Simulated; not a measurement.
For Es in [Rn] 5f11 7s2, the spin moment of the 5f shell is fixed at a series of values. The calculation used the in-house radial solver at this level: scalar-relativistic Kohn-Sham, PBEsol, spin-polarised, spherical densities, finite nucleus. Wanted, and plotted below: the energy and the exchange splitting.

The energy falls with the moment, to −1.24 eV at M = 3 μB, the largest moment run, in line with Hund's first rule (at fractional spins the functional's fractional-spin error adds to the fall). A fit E = −I M²/4 gives an exchange integral I of about 0.55 eV, and the exchange splitting grows nearly in proportion to M, to 1.65 eV (0.55 eV per μB).

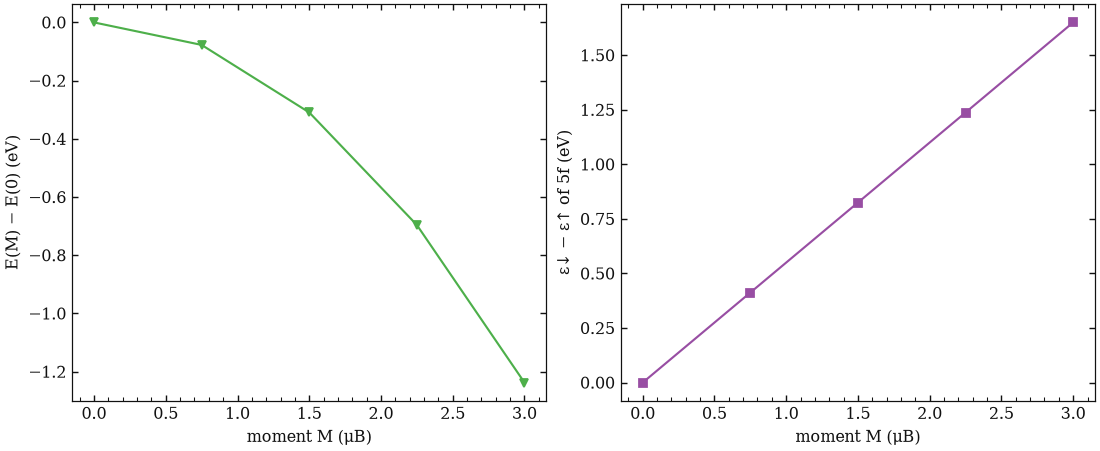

Time and hardware: 5 timed runs behind this took 0.39 to 0.4 s of wall time each (median 0.39 s), on one thread (processor not recorded).
